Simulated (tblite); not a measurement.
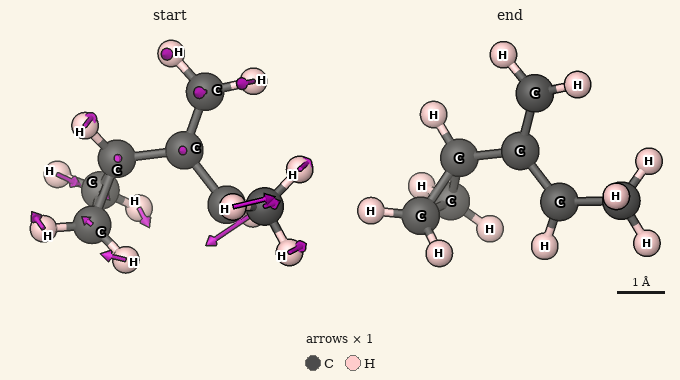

The structure of C7H11 (multiplicity 2) before (left) and after (right) a relaxation, at one scale. The purple arrows give the displacements, at their true length.

Style: ball-and-stick. Shown at a tilt.

These are results of GFN2-xTB geometry optimisation, gas phase (tblite 0.8.0), not measurements. 

Describe what moved and what it gained.

An H atom moves most after the best rigid fit: 1.46 Å. Largest moves by element: H 1.46 Å, C 0.58 Å. Some distances before and after: C–C 1.489 → 1.388 Å, C–H 1.120 → 1.079 Å, C–C 1.528 → 1.493 Å, C–H 1.103 → 1.075 Å. Among the angles between lasting bonds that change: C–C–C 115.3° → 124.6°, C–C–H 112.3° → 119.2°, H–C–H 119.4° → 113.5°. Among other motions, torsion angles change about C–C by about 30°. Over 109 geometry steps the energy falls by 1.134 eV.

Time and hardware: the GFN2-xTB geometry optimisation behind this (18 atoms in its input) needed 0.51 s on one thread of Arm Neoverse V2, with a peak memory of 0.18 GiB. The host was shared, so the time is rough.
